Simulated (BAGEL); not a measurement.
# B3LYP/cc-pVDZ (density fitting with qzvpp-jkfit) run of BNH6O (SMILES [NH3+][BH2-]O)

What is the energy change on altering one bond length of BNH6O at B3LYP/cc-pVDZ (density fitting with qzvpp-jkfit)? 

The calculation is run with BAGEL 1.2.2.

3 further runs of the same task are left out: 3 that didn't finish.

## Step 1: Starting point

BNH6O has 9 atoms, charge 0, and is taken as a singlet. SMILES: `[NH3+][BH2-]O`. Geometry: relaxed at GFN2-xTB. This is one conformer, not always the lowest.

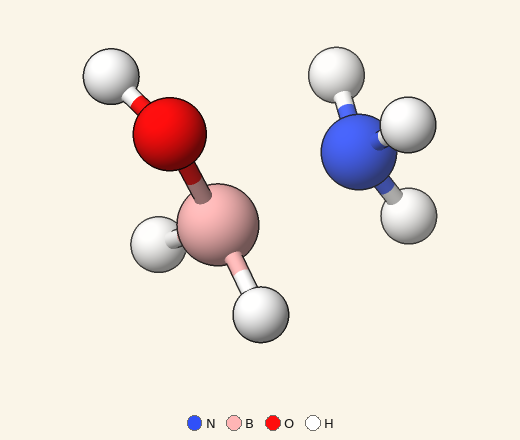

Viewed from a chosen angle; nitrogen blue, boron pink, oxygen red, hydrogen white.

## Step 2: The energy at B3LYP/cc-pVDZ (density fitting with qzvpp-jkfit)

input.json

```json
{ "bagel": [

{
  "title": "molecule",
  "basis": "cc-pvdz.json",
  "df_basis": "qzvpp-jkfit",
  "angstrom": true,
  "geometry": [
    { "atom": "N", "xyz": [      -0.594820,       0.588420,      -0.642590 ] },
    { "atom": "B", "xyz": [       0.419800,      -0.664420,       0.134950 ] },
    { "atom": "O", "xyz": [       1.082380,       0.030930,       1.163530 ] },
    { "atom": "H", "xyz": [      -0.993350,       0.223030,      -1.497480 ] },
    { "atom": "H", "xyz": [       0.043730,       1.349630,      -0.837240 ] },
    { "atom": "H", "xyz": [      -1.321570,       0.896120,      -0.008140 ] },
    { "atom": "H", "xyz": [       1.148200,      -0.953250,      -0.755160 ] },
    { "atom": "H", "xyz": [      -0.393550,      -1.480850,       0.449290 ] },
    { "atom": "H", "xyz": [       0.609180,       0.010380,       1.992840 ] }
  ]
},

{
  "title": "ks",
  "xc_func": "b3lyp"
},

{
  "title": "print",
  "file": "orbitals.molden",
  "orbitals": true
}

]}
```

The basis set cc-pVDZ is read from a file made from the Basis Set Exchange's data (not shown).

Started as:

```bash
$ BAGEL_NUM_THREADS=1 BAGEL input.json > input.out
```

The program printed:

```text
* using 1 threads per process

  ===============================================================
  ===============================================================

  *** Geometry ***

  { "atom" : "N", "xyz" : [     -1.124047,      1.111953,     -1.214319 ] },
  { "atom" : "B", "xyz" : [      0.793307,     -1.255572,      0.255019 ] },
  { "atom" : "O", "xyz" : [      2.045402,      0.058449,      2.198753 ] },
  { "atom" : "H", "xyz" : [     -1.877159,      0.421466,     -2.829827 ] },
  { "atom" : "H", "xyz" : [      0.082638,      2.550431,     -1.582154 ] },
  { "atom" : "H", "xyz" : [     -2.497405,      1.693421,     -0.015382 ] },
  { "atom" : "H", "xyz" : [      2.169784,     -1.801381,     -1.427046 ] },
  { "atom" : "H", "xyz" : [     -0.743702,     -2.798401,      0.849035 ] },
  { "atom" : "H", "xyz" : [      1.151183,      0.019615,      3.765922 ] },

  Number of auxiliary basis functions:      337

  Since a DF basis is specified, we compute 2- and 3-index integrals:
    o Being stored without compression. Storage requirement is 0.014 GB

  Number of basis functions:       72
  Number of electrons      :       26

    * METHOD: MOLECULE                             0.11

  *** Kohn-Sham DFT ***

    * Removing 16148 points whose weight is below 1.00e-10
    * Grid points: 118006

  === Nuclear Repulsion ===
    77.6512448939

       - DIIS with orbital gradients will be used.

  === KS iteration (b3lyp / cc-pvdz.json) ===
      0       -137.63327964          0.10394077           0.24
      1       -131.68797339          0.17856359           0.24
      2       -141.22548524          0.12835433           0.24
      3       -156.51530665          0.06758638           0.24
      4       -158.27557721          0.02579465           0.24
      5       -158.25881072          0.02499655           0.24
      6       -158.42881284          0.01246929           0.24
      7       -158.47941556          0.00450860           0.24
      8       -158.48684588          0.00040708           0.24
      9       -158.48688336          0.00012130           0.24
     10       -158.48688810          0.00003954           0.24
     11       -158.48688863          0.00000718           0.24
     12       -158.48688865          0.00000164           0.24
     13       -158.48688865          0.00000026           0.24
     14       -158.48688865          0.00000007           0.24
     15       -158.48688865          0.00000003           0.25
     16       -158.48688865          0.00000000           0.24
    * SCF iteration converged.

    * Permanent dipole moment:
           (    1.422383,    -1.213016,     0.476514) a.u.

    * METHOD: KS                                   4.73

    * METHOD: PRINT                                0.01

  ===============================================================
```

Wall time 5.1 s (1 thread of Arm Neoverse V1, shared host); peak memory 0.38 GiB.

## Step 3: The distorted shape at the same level

dft.json

```json
{ "bagel" : [

{
  "title" : "molecule",
  "basis" : "cc-pvdz.json",
  "df_basis" : "qzvpp-jkfit",
  "angstrom" : "true",
  "geometry" : [
    { "atom" : "N", "xyz" : [   -0.746985,    0.776312,   -0.759200 ] },
    { "atom" : "B", "xyz" : [    0.419800,   -0.664420,    0.134950 ] },
    { "atom" : "O", "xyz" : [    1.082380,    0.030930,    1.163530 ] },
    { "atom" : "H", "xyz" : [   -1.145515,    0.410922,   -1.614090 ] },
    { "atom" : "H", "xyz" : [   -0.108435,    1.537522,   -0.953850 ] },
    { "atom" : "H", "xyz" : [   -1.473735,    1.084012,   -0.124750 ] },
    { "atom" : "H", "xyz" : [    1.148200,   -0.953250,   -0.755160 ] },
    { "atom" : "H", "xyz" : [   -0.393550,   -1.480850,    0.449290 ] },
    { "atom" : "H", "xyz" : [    0.609180,    0.010380,    1.992840 ] }
  ]
},
{
  "title" : "ks",
  "xc_func" : "b3lyp"
},
{
  "title" : "print",
  "file" : "orbitals.molden",
  "orbitals" : "true"
}

]}
```

The basis set cc-pVDZ is read from a file made from the Basis Set Exchange's data (not shown).

Started as:

```bash
$ BAGEL_NUM_THREADS=1 BAGEL dft.json > dft.out
```

The program printed:

```text
* using 1 threads per process

  ===============================================================
  ===============================================================

  *** Geometry ***

  { "atom" : "N", "xyz" : [     -1.411597,      1.467017,     -1.434680 ] },
  { "atom" : "B", "xyz" : [      0.793307,     -1.255572,      0.255019 ] },
  { "atom" : "O", "xyz" : [      2.045402,      0.058449,      2.198753 ] },
  { "atom" : "H", "xyz" : [     -2.164710,      0.776530,     -3.050188 ] },
  { "atom" : "H", "xyz" : [     -0.204912,      2.905495,     -1.802515 ] },
  { "atom" : "H", "xyz" : [     -2.784956,      2.048486,     -0.235743 ] },
  { "atom" : "H", "xyz" : [      2.169784,     -1.801381,     -1.427046 ] },
  { "atom" : "H", "xyz" : [     -0.743702,     -2.798401,      0.849035 ] },
  { "atom" : "H", "xyz" : [      1.151183,      0.019615,      3.765922 ] },

  Number of auxiliary basis functions:      337

  Since a DF basis is specified, we compute 2- and 3-index integrals:
    o Being stored without compression. Storage requirement is 0.014 GB

  Number of basis functions:       72
  Number of electrons      :       26

    * METHOD: MOLECULE                             0.11

  *** Kohn-Sham DFT ***

    * Removing 15507 points whose weight is below 1.00e-10
    * Grid points: 118647

  === Nuclear Repulsion ===
    74.1718203468

       - DIIS with orbital gradients will be used.

  === KS iteration (b3lyp / cc-pvdz.json) ===
      0       -138.00389758          0.10297323           0.24
      1       -132.34714260          0.17586816           0.24
      2       -141.28320364          0.12704833           0.25
      3       -156.19643082          0.07037677           0.25
      4       -158.20854142          0.02856988           0.25
      5       -158.15323835          0.03027599           0.26
      6       -158.38356766          0.01617593           0.25
      7       -158.46702976          0.00624065           0.25
      8       -158.48172695          0.00056028           0.25
      9       -158.48180862          0.00012706           0.26
     10       -158.48181388          0.00003798           0.25
     11       -158.48181436          0.00000784           0.26
     12       -158.48181438          0.00000189           0.25
     13       -158.48181438          0.00000058           0.26
     14       -158.48181438          0.00000025           0.26
     15       -158.48181438          0.00000006           0.25
     16       -158.48181438          0.00000001           0.25
     17       -158.48181438          0.00000000           0.25
    * SCF iteration converged.

    * Permanent dipole moment:
           (    1.304080,    -1.106811,     0.360520) a.u.

    * METHOD: KS                                   5.11

    * METHOD: PRINT                                0.01

  ===============================================================
```

It took 5.4 s on 1 thread of Arm Neoverse V1, shared host; peak memory 0.38 GiB.

## Step 4: What came out

Level: B3LYP/cc-pVDZ (density fitting with qzvpp-jkfit).

```
                                                         quantity          value
                                        first shape: total energy  -158.48689 Eh
                                       first shape: dipole moment         4.90 D
                                         first shape: HOMO energy       -6.93 eV
                                         first shape: LUMO energy        0.60 eV
                                       first shape: HOMO–LUMO gap        7.52 eV
                                    distorted shape: total energy  -158.48181 Eh
                                   distorted shape: dipole moment         4.44 D
                                     distorted shape: HOMO energy       -7.13 eV
                                     distorted shape: LUMO energy        0.71 eV
                                   distorted shape: HOMO–LUMO gap        7.84 eV
energy change with the N1–B2 bond stretched from 1.790 to 2.058 Å       0.138 eV
```

What this shows: With the N1–B2 bond stretched from 1.790 to 2.058 Å the energy rises by 0.14 eV (13.3 kJ/mol). The first shape isn't relaxed at this level, so the change isn't measured from a minimum.
